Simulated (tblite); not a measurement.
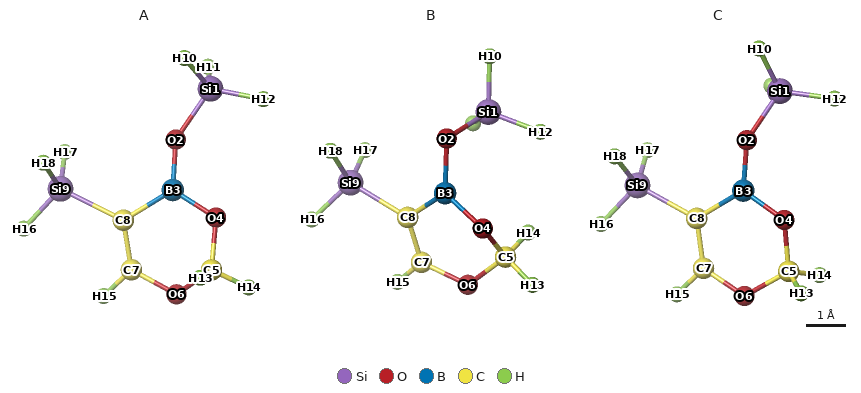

3 geometries from one relaxation of C3H9BO3Si2, in shuffled order. The picture is a ball-and-stick view, seen at a tilt.

These are results of tblite, GFN2-xTB geometry optimisation, gas phase, not measurements. 

Order the frames from highest to lowest energy.

B, C, A. They are steps 0, 30, 148, at +1.423 eV, +0.141 eV relative to the last. The energy falls by 1.423 eV in 148 geometry steps. The largest move after the best rigid fit is that of H11, 1.59 Å. Largest moves by element: H 1.59 Å, O 1.30 Å, B 0.93 Å, Si 0.65 Å, C 0.38 Å. Among the contacts that change: O2–B3 1.460 → 1.330 Å, B3–O4 1.487 → 1.379 Å, Si1–O2 1.709 → 1.616 Å, O6–C7 1.407 → 1.363 Å. Among the angles between lasting bonds that change: Si1–O2–B3 107.4° → 148.4°, B3–O4–C5 108.6° → 118.2°, O6–C7–H15 119.1° → 109.9°. Among other motions, torsion angles change about O4–C5 by about 90°, O2–B3 by about 85°, C5–O6 by about 80°. Cost: 2.2 s on 1 thread of Arm Neoverse N1 (shared host).
